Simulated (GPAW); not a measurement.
# Deformation density of CaO

CaO in the cubic space group Fm3̄m; a = 4.838 Å. The map shows the electron density less that of free, spherical, neutral atoms set at the same places, in a plane through a Ca atom and its nearest O neighbour. It comes from a PBE density from GPAW (a 550 eV cutoff and 7 × 7 × 7 k-points). The cell and the atoms were relaxed with PBE first. Orange marks more electrons than in the free atoms, purple fewer; grey discs hide the 0.65 Å about each nucleus in or near the plane.

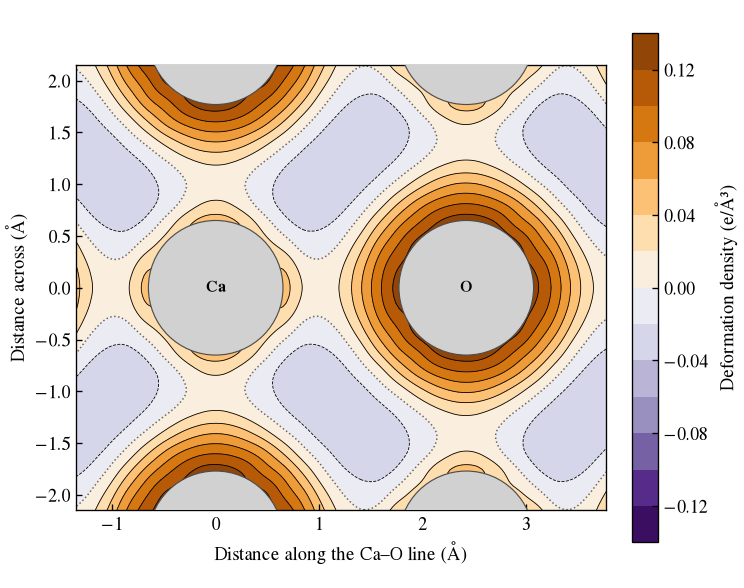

Ca and O are 2.42 Å apart. Halfway between them the deformation density is 0.020 e/Å³. With so little density gathered halfway the bonding is mostly ionic. Counted over the region closer to an atom than to any other, the charges are O −0.32 e and Ca +0.32 e (positive where electrons were lost). In the whole cell, more than half an ångström from the nuclei, the deformation density runs from −0.055 to 0.150 e/Å³.

Unless a measurement is named, the values are calculated.

The run (GPAW, SCF and density, PBE, CaO, 2 atoms, k-mesh 7×7×7, cutoff 550 eV) took 5.1 s on 4 MPI ranks of Arm Neoverse V1, shared host.
